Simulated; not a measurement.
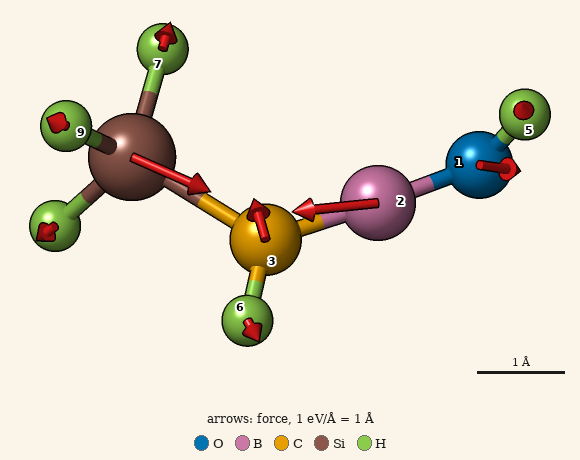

Starting geometry of CH₅BOSi with the computed forces as red arrows. The picture is a ball-and-stick view, seen at a tilt.

The calculation used RKS PBE0-D4/def2-TZVP. Set-up: force threshold 0.005 eV/Å; at most 200 steps.

What follows when this structure is relaxed?

It isn't relaxed: the largest force vector, on B atoms, is 1.05 eV/Å. The final displacements have little in common with the starting forces (cosine between the two patterns 0.18). The atom that moves furthest after the best rigid fit is an H atom (0.19 Å). Largest moves by element: H 0.19 Å, O 0.11 Å, C 0.08 Å, B 0.07 Å, Si 0.07 Å. Some distances before and after: C–Si 1.866 → 1.834 Å, H–Si 1.472 → 1.491 Å, B–O 1.300 → 1.313 Å, B–C 1.392 → 1.383 Å. Bond angles that change, for instance: Si–C–H 113.3° → 120.2°, B–C–Si 123.9° → 117.2°, B–O–H 122.2° → 116.5°. Over 9 accepted moves (10 points after the start) the energy falls by 5.77 kJ/mol. Largest force component: 0.87 eV/Å at the start, 0.0033 eV/Å at the end. The line search rejected the trial step at point 2 of the run, counted from 0. The run took 33 s on 2 threads of Arm Neoverse V2 (shared host).
